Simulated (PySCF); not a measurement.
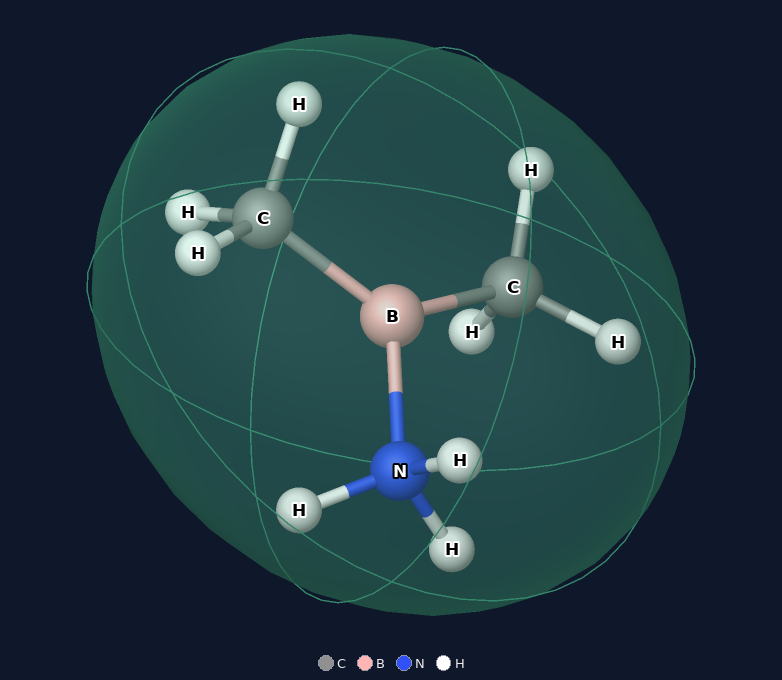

The ellipsoid shows the static dipole polarisability: its half-axes are proportional to the principal values. The species has charge +1 and is a spin singlet. The geometry was computed by an optimisation with PBE0-D3(BJ)/def2-SVP. No frequency run is at hand to confirm it as a minimum. Computed with PBE0/6-31G* (PySCF 2.14.0).

Give the principal values, the mean and the anisotropy.

Answer. Principal values 31.8, 39.6, 43.3 bohr³; mean 38.2 bohr³ (5.67 Å³); anisotropy 10.1 bohr³, so the longest axis is 1.36 times the shortest.

Cost: the TDDFT PBE0/6-31G* run behind this (13 atoms in its input) took 5.7 s of wall time on one thread (processor not recorded).
